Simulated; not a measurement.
# B5Ru: a trial structure relaxed

Aim: relax a trial structure of B5Ru and see where it ends.

Method: DFT PBE, scalar-relativistic, plane waves, PAW.

## 1. The structure to begin with

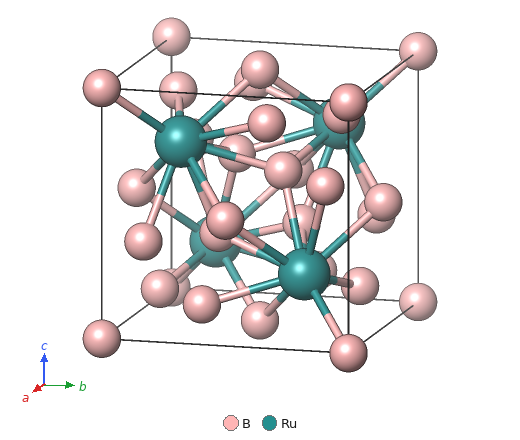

Start, viewed slightly off an axis; boron pink, ruthenium teal. Atoms on the faces are drawn again on the opposite ones. The cell drawn here is the conventional one.

Coordinates:

```cif
data_structure
_symmetry_space_group_name_H-M 'P 1'
_symmetry_Int_Tables_number 1
_cell_length_a 4.1354
_cell_length_b 4.1354
_cell_length_c 4.1354
_cell_angle_alpha 60.000
_cell_angle_beta 60.000
_cell_angle_gamma 60.000
_cell_volume 50.01
loop_
_atom_site_label
_atom_site_type_symbol
_atom_site_fract_x
_atom_site_fract_y
_atom_site_fract_z
_atom_site_occupancy
B1 B 0.36859 0.36859 0.36859 1
B2 B 0.36859 0.36859 0.89423 1
B3 B 0.36859 0.89423 0.36859 1
B4 B 0.89423 0.36859 0.36859 1
B5 B 0.00000 0.00000 0.00000 1
Ru1 Ru 0.75000 0.75000 0.75000 1
```

A structure generator made this guess: random cell by space group and Wyckoff sites (F-43m, No. 216). Lengths come from tabulated atomic sizes and are only a guess.

## 2. Probe: one point on a coarse mesh

Input file input.yaml:

```yaml
crystal:
  lattice:
    - [0.0, 2.92415173, 2.92415173]
    - [2.92415173, 0.0, 2.92415173]
    - [2.92415173, 2.92415173, 0.0]
  atoms:
    - { symbol: B, position: [0.3685915, 0.3685915, 0.3685915] }
    - { symbol: B, position: [0.3685915, 0.3685915, 0.89422549] }
    - { symbol: B, position: [0.3685915, 0.89422549, 0.3685915] }
    - { symbol: B, position: [0.89422549, 0.3685915, 0.3685915] }
    - { symbol: B, position: [0.0, 0.0, 0.0] }
    - { symbol: Ru, position: [0.75, 0.75, 0.75] }
basis:
  ecutwfc: 420
kpoints:
  mp_grid: { grid: [6, 6, 6] }
hamiltonian:
  xc: pbe
scf:
  occupations: { method: gaussian, width: 0.1 }
  lower_state_search: "off"
output:
  forces: true
  stress: true
  eigenvalues: true
```

On the command line:

```console
> dft run input.yaml --threads 1 --pin off --max-ram 2560MiB --backend cpu --events-out ev --progress --plain --runs-dir out
```

The log of the run, cut to the lines that bear on the results:

```text
[...]
SCF converged after 7 iterations
Free energy (F): -6652.202081 eV
[...]
E sigma→0 (E₀):  -6652.191318 eV
Entropy (-TS):   -0.021526 eV (-3.588 meV/atom)
Fermi energy:    15.267377 eV
[...]
--- Forces (eV/Å), atoms counted from 1 ---
  atom   1  B      0.09823032     0.09823032     0.09823032
  atom   2  B     -0.09823032    -0.09823032     0.09823032
  atom   3  B     -0.09823032     0.09823032    -0.09823032
  atom   4  B      0.09823032    -0.09823032    -0.09823032
  atom   5  B     -0.00000000     0.00000000    -0.00000000
  atom   6  Ru    -0.00000000     0.00000000    -0.00000000
[...]
--- Stress (GPa, compression-positive) ---
      -27.546318       0.000000       0.000000
       -0.000000     -27.546318      -0.000000
       -0.000000      -0.000000     -27.546318
  P = ⅓ Tr σ = -27.5463 GPa (-275.463 kbar)
--- Band table (eV; the first three rows and the last of 16) ---
  k-point 0: bands = ["-58.7639", "-28.7925", "-28.7925", "-28.7925", "-0.7893", "6.7558", "7.6513", "7.6513", "7.6513", "9.3308", "9.3308", "10.9882", "10.9882", "10.9882", "11.2759", "16.4041", "16.4041", "16.4041", "16.7532", "16.7532", "16.7532", "18.0878"]
[...]
```

Wall time 1.9 s (1 thread of Intel Xeon at 2.70GHz, shared host); peak memory 0.33 GiB.

From the probe: pressure -27.5 GPa, largest force 0.17 eV/Å, gap on this mesh none (metal). A guess like this is first relaxed loosely on the coarse mesh.

[end of part 1 of 3]
